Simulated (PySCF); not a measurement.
**Run report: CHF₂ (charge +1), NMR shielding calculation**

CHF₂, charge +1, SMILES FC=[F+], computed with GIAO PBE0/pcSseg-1 NMR shielding, non-relativistic, gas phase (PySCF 2.14.0).

The geometry comes from this level: PBE0-D3(BJ)/def2-SVP. Figures and captions count atoms from 1; the log counts them from 0 in places.

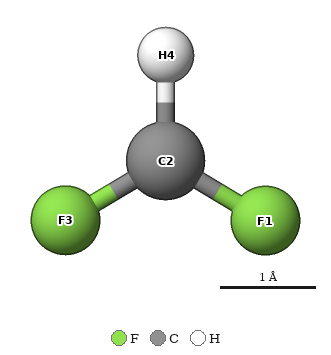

**Figure 1.** The structure (ball-and-stick view, seen on its broad side; atoms are numbered from 1 in the order of the input). Bond lengths as drawn: C–F 1.23 Å and C–H 1.11 Å.

Input
```
{"job": {"kind": "nmr", "xc": "PBE0", "basis": "pcSseg-1", "pop": false}, "charge": 1, "multiplicity": 1}
F     -1.040268     0.404833    -0.463324
C      0.017722     0.009587     0.013628
F      0.816688    -0.548882    -0.730137
H      0.246114     0.153689     1.089127
```

The first line tells a small driver script what to run in PySCF; the rest is the geometry in Å.

Run on 1 CPU thread, shared host.

Launch command:
```bash
OMP_NUM_THREADS=1 python <driver script> task.json out
```

What the program printed
```
coarse grid: 3880 points
cycle   1  E = -237.6168257186  dE =  1.018e+00  |g| = 6.889e-01  |ddm| = 1.630e+00
cycle   2  E = -237.5384229668  dE =  7.840e-02  |g| = 1.042e+00  |ddm| = 7.983e-01
cycle   3  E = -237.7128782521  dE = -1.745e-01  |g| = 1.245e-01  |ddm| = 4.404e-01
cycle   4  E = -237.7149695869  dE = -2.091e-03  |g| = 1.012e-02  |ddm| = 5.740e-02
cycle   5  E = -237.7149851995  dE = -1.561e-05  |g| = 1.057e-03  |ddm| = 7.383e-03
cycle   6  E = -237.7149853951  dE = -1.957e-07  |g| = 1.832e-04  |ddm| = 7.783e-04
final grid: 39792 points
cycle   7  E = -237.7424529573  dE = -1.044e-05  |g| = 1.881e-03  |ddm| = 6.915e-03
cycle   8  E = -237.7424529845  dE = -2.725e-08  |g| = 1.953e-03  |ddm| = 1.960e-03
cycle   9  E = -237.7424536487  dE = -6.642e-07  |g| = 5.496e-04  |ddm| = 1.018e-03
cycle  10  E = -237.7424536881  dE = -3.940e-08  |g| = 4.613e-05  |ddm| = 2.200e-04
cycle  11  E = -237.7424536883  dE = -2.387e-10  |g| = 3.457e-05  |ddm| = 3.384e-05
cycle  12  E = -237.7424536885  dE = -1.684e-10  |g| = 7.456e-06  |ddm| = 1.567e-05
```

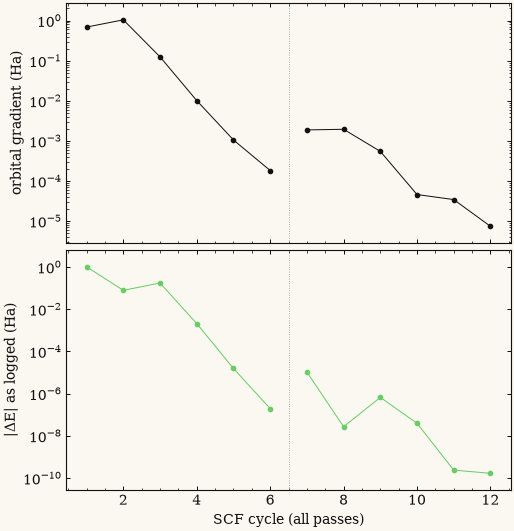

**Figure 2.** Convergence of the self-consistent field: orbital gradient and size of the energy change against the SCF cycle. The dotted line marks the change from a coarse to the final integration grid. The first 6 cycles use a coarse grid, the final grid takes over at cycle 7, and the field converges after 12 cycles in all.

```
converged SCF energy = -237.7424536885

GIAO shielding tensors (ppm)
atom      isotropic    diamagn.    paramagn.     s11        s22        s33       span
  0 F       14.625     465.124    -450.499   -300.031     25.687    318.220    618.250
  1 C      -13.700     249.220    -262.920    -73.501    -32.231     64.633    138.134
  2 F       14.613     465.101    -450.489   -300.120     25.843    318.114    618.234
  3 H       21.695      23.413      -1.717     18.572     21.931     24.583      6.010
```

Key numbers

| quantity | value |
| --- | --- |
| outcome | converged |
| total energy | −237.742454 hartree |
| HOMO | −21.44 eV |
| LUMO | −11.10 eV |
| isotropic shielding, F | 14.6 ppm |
| isotropic shielding, C | −13.7 ppm |
| isotropic shielding, H | 21.7 ppm |
| wall time | 0.88 s |
| peak memory | 0.41 GiB |

Hardware used: one thread of Arm Neoverse V2. The machine was shared with other jobs.
